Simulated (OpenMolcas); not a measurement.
# Multiconfigurational calculation for Cr³⁺ complex

System: Cr³⁺ with 6 ligands (F; octahedron, 1.93 Å), neutralised by 6 outer point charges of +0.5 e, whose field is part of the energies.
Method: state-averaged SS-CASPT2, IPEA shift 0.25, imaginary shift 0.1 hartree, closed shells 3s 3p of the metal and the valence shells of the ligands correlated, active space 3 electrons in the shell 3d, basis ANO-RCC-VDZP on the metal and ANO-RCC-VDZP on the ligands, DKH2 scalar Hamiltonian, spin-orbit coupling by RASSI with atomic mean-field integrals (OpenMolcas).

Output (extracts):
```
--- CASPT2 ---
Orbital specifications:
      -----------------------

      Symmetry species                           1   2
                                                ag  au
      Frozen orbitals                            5   6
      Inactive orbitals                         13  15
      Active orbitals                            5   0
      Secondary orbitals                        34  40
      Deleted orbitals                           0   0
      Number of basis functions                 57  61
Type of calculation                        SS-CASPT2
      Fock operator                              state-specific
      IPEA shift                                 0.25
      Real shift                                 0.00
      Imaginary shift                            0.10
      The input orbitals will be transformed to quasi-canonical
Reference energy:       -1648.1288304497
      E2 (Non-variational):      -1.6286108840
      Shift correction:          -0.0011618685
      E2 (Variational):          -1.6297727526
      Total energy:           -1649.7586032023
      Residual norm:              0.0000001301
      Reference weight:           0.71843
      Contributions to the CASPT2 correlation energy
      Active & Virtual Only:         -0.0174546421
      One Inactive Excited:          -0.1519567877
      Two Inactive Excited:          -1.4591994542
Reference energy:       -1648.0673557527
      E2 (Non-variational):      -1.6214844810
      Shift correction:          -0.0011533249
      E2 (Variational):          -1.6226378059
      Total energy:           -1649.6899935585
      Residual norm:              0.0000002119
      Reference weight:           0.71957
      Contributions to the CASPT2 correlation energy
      Active & Virtual Only:         -0.0167246589
      One Inactive Excited:          -0.1544626433
      Two Inactive Excited:          -1.4502971789
::    CASPT2 Root  1     Total energy:  -1649.75860320
::    CASPT2 Root  2     Total energy:  -1649.68999356
::    CASPT2 Root  3     Total energy:  -1649.68998123
::    CASPT2 Root  4     Total energy:  -1649.69008668
::    CASPT2 Root  5     Total energy:  -1649.65908456
::    CASPT2 Root  6     Total energy:  -1649.65908394
::    CASPT2 Root  7     Total energy:  -1649.65907471
::    CASPT2 Root  8     Total energy:  -1649.60393226
::    CASPT2 Root  9     Total energy:  -1649.60393905
::    CASPT2 Root 10     Total energy:  -1649.60393178
--- CASPT2 ---
Orbital specifications:
      -----------------------

      Symmetry species                           1   2
                                                ag  au
      Frozen orbitals                            5   6
      Inactive orbitals                         13  15
      Active orbitals                            5   0
      Secondary orbitals                        34  40
      Deleted orbitals                           0   0
      Number of basis functions                 57  61
Type of calculation                        SS-CASPT2
      Fock operator                              state-specific
      IPEA shift                                 0.25
      Real shift                                 0.00
      Imaginary shift                            0.10
      The input orbitals will be transformed to quasi-canonical
Reference energy:       -1648.0402503391
      E2 (Non-variational):      -1.6459437047
      Shift correction:          -0.0011871050
      E2 (Variational):          -1.6471308097
      Total energy:           -1649.6873811488
      Residual norm:              0.0000007830
      Reference weight:           0.71540
      Contributions to the CASPT2 correlation energy
      Active & Virtual Only:         -0.0219112442
      One Inactive Excited:          -0.1582838707
      Two Inactive Excited:          -1.4657485898
Reference energy:       -1648.0402503391
      E2 (Non-variational):      -1.6462254553
      Shift correction:          -0.0011874726
      E2 (Variational):          -1.6474129279
      Total energy:           -1649.6876632670
      Residual norm:              0.0000008212
      Reference weight:           0.71534
      Contributions to the CASPT2 correlation energy
      Active & Virtual Only:         -0.0219117522
      One Inactive Excited:          -0.1585642282
      Two Inactive Excited:          -1.4657494749
::    CASPT2 Root  1     Total energy:  -1649.68738115
::    CASPT2 Root  2     Total energy:  -1649.68766327
::    CASPT2 Root  3     Total energy:  -1649.68293665
::    CASPT2 Root  4     Total energy:  -1649.68293182
::    CASPT2 Root  5     Total energy:  -1649.68296857
::    CASPT2 Root  6     Total energy:  -1649.65633446
::    CASPT2 Root  7     Total energy:  -1649.65608724
::    CASPT2 Root  8     Total energy:  -1649.65609345
::    CASPT2 Root  9     Total energy:  -1649.63650269
::    CASPT2 Root 10     Total energy:  -1649.61847166
::    CASPT2 Root 11     Total energy:  -1649.61852169
::    CASPT2 Root 12     Total energy:  -1649.61851054
::    CASPT2 Root 13     Total energy:  -1649.61474399
::    CASPT2 Root 14     Total energy:  -1649.61460384
::    CASPT2 Root 15     Total energy:  -1649.61459262
::    CASPT2 Root 16     Total energy:  -1649.61159535
::    CASPT2 Root 17     Total energy:  -1649.61118955
::    CASPT2 Root 18     Total energy:  -1649.59251473
::    CASPT2 Root 19     Total energy:  -1649.59251071
::    CASPT2 Root 20     Total energy:  -1649.59251357
::    CASPT2 Root 21     Total energy:  -1649.55696360
::    CASPT2 Root 22     Total energy:  -1649.55695873
::    CASPT2 Root 23     Total energy:  -1649.55697619
::    CASPT2 Root 24     Total energy:  -1649.54438849
::    CASPT2 Root 25     Total energy:  -1649.54439522
::    CASPT2 Root 26     Total energy:  -1649.54436705
::    CASPT2 Root 27     Total energy:  -1649.55561416
::    CASPT2 Root 28     Total energy:  -1649.54412634
::    CASPT2 Root 29     Total energy:  -1649.54425371
::    CASPT2 Root 30     Total energy:  -1649.54425261
```

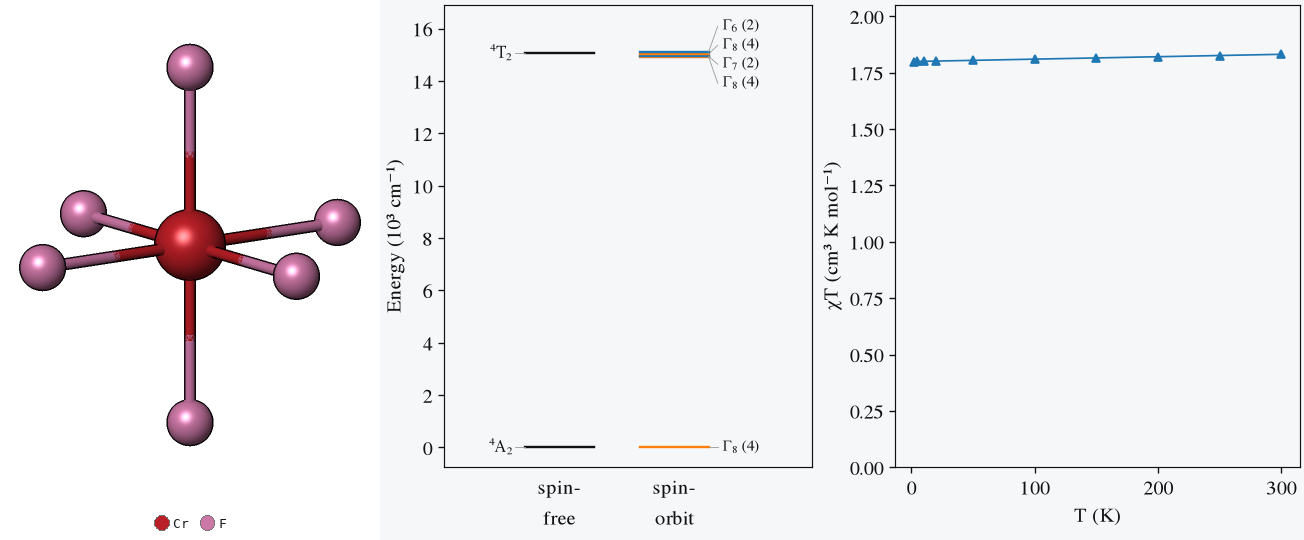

*Cr³⁺ (3d³) with 6 ligands, F⁻, at 1.93 Å (arrangement: octahedron, Oh), neutralised by outer point charges of +0.5 e, and its levels and susceptibility. Labels give the representation in O, Td, D4 or D3 as the site allows (double group for half-integer spin) where it could be assigned and, in brackets, the degeneracy; spin-free states, where drawn, share the zero of the spin-orbit levels. Powder susceptibility by Van Vleck's formula.*

The ground level is Γ₈, 4-fold degenerate, 100 % from states of spin multiplicity 4. The next level lies at 14,900 cm⁻¹ (Γ₈). The lowest spin-free state is ⁴A₂; of the same spin there follows at 15,100 cm⁻¹ (⁴T₂) above it. χT is 1.80 cm³ K mol⁻¹ at 2 K and 1.83 at 300 K, an effective moment of 3.83 μB.

Input file:
```
&GATEWAY
Coord
7

Cr 0.0 0.0 0.0
F 1.930000 0.000000 0.000000
F 0.000000 1.930000 0.000000
F -1.930000 0.000000 0.000000
F 0.000000 -1.930000 0.000000
F 0.000000 0.000000 1.930000
F 0.000000 0.000000 -1.930000
Basis=Cr.ANO-RCC-VDZP,F.ANO-RCC-VDZP
Group=XYZ
NoMove
AngMom=0.0 0.0 0.0
AMFI
RICD
XField
3 Angstrom 0
4.330000 0.000000 0.000000 0.500000
0.000000 4.330000 0.000000 0.500000
0.000000 0.000000 4.330000 0.500000
&SEWARD
&RASSCF
FileOrb=start.orb
Symmetry=1
Spin=4
nActEl=3 0 0
Inactive=18 21
Ras2=5 0
CIRoot=10 10 1
SDav=10
CIMx=300
Iter=150 100
PrWF=0.3
OrbListing=Nothing
MaxOrb=0
LevShft=1.0
>>> COPY $Project.JobIph JOB001
&RASSCF
FileOrb=start.orb
Symmetry=1
Spin=2
nActEl=3 0 0
Inactive=18 21
Ras2=5 0
CIRoot=40 40 1
SDav=40
CIMx=300
Iter=150 100
PrWF=0.3
OrbListing=Nothing
MaxOrb=0
LevShft=1.0
>>> COPY $Project.JobIph JOB002
&RASSI
NrOfJobIphs=2 10 40
1 2 3 4 5 6 7 8 9 10
1 2 3 4 5 6 7 8 9 10 11 12 13 14 15 16 17 18 19 20 21 22 23 24 25 26 27
28 29 30 31 32 33 34 35 36 37 38 39 40
IphNames
JOB001
JOB002
EJob
SpinOrbit
DIPRint=1.0
SOCoupling=1000.0
Subsets=2
Property=9
'ANGMOM' 1 'ANGMOM' 2 'ANGMOM' 3 'MLTPL  1' 1 'MLTPL  1' 2 'MLTPL  1' 3
'AMFI' 1 'AMFI' 2 'AMFI' 3
SOProperty=3
'ANGMOM' 1 'ANGMOM' 2 'ANGMOM' 3
>>> COPY JOB001 $Project.JobIph
&CASPT2
Multistate=10 1 2 3 4 5 6 7 8 9 10
NoMult
Frozen=5 6
IPEA=0.25
Imaginary=0.1
MaxIter=60
WThr=0.0 0.3 0.05
PrWF=0.5
NoMix
>>> COPY JOB002 $Project.JobIph
&CASPT2
Multistate=40 1 2 3 4 5 6 7 8 9 10 11 12 13 14 15 16 17 18 19 20 21 22
23 24 25 26 27 28 29 30 31 32 33 34 35 36 37 38 39 40
NoMult
Frozen=5 6
IPEA=0.25
Imaginary=0.1
MaxIter=60
WThr=0.0 0.3 0.05
PrWF=0.5
NoMix
```

The file start.orb holds starting orbitals from an earlier step. A driver script formed the levels outside the program, from RASSI's spin-orbit matrix and the CASPT2 energies (for multi-state variants, the effective Hamiltonian), averaged over the components of each term or state. The log and the time are those of the CASPT2 step.

Run as:
```bash
OMP_NUM_THREADS=1 MOLCAS_MEM=2457 MOLCAS_PROJECT=a pymolcas a.inp > a.log  # once for each step of the input, in one work folder
```

Summary:

- outcome: converged
- energy of the lowest spin-free term: −1649.75860 hartree
- energy of the lowest spin-orbit level: −1649.75867 hartree
- CASPT2 correlation energy: −1.6298 hartree
- largest spread among components of a term: 89.1 cm⁻¹
- lowest reference weight: 0.711
- hardware: 1 thread of Intel Xeon (Granite Rapids), 64 GiB of memory available, shared host
- wall time: 80 s
- peak memory: 0.18 GiB

Remarks:

The components of ²E, which symmetry makes degenerate, are split by 89 cm⁻¹ in CASPT2, and those of 2 more by over 50 cm⁻¹. This is an artefact; the levels of such states rest on averages and are uncertain by about as much. Caveats: distances are set from ionic radii, not optimised.
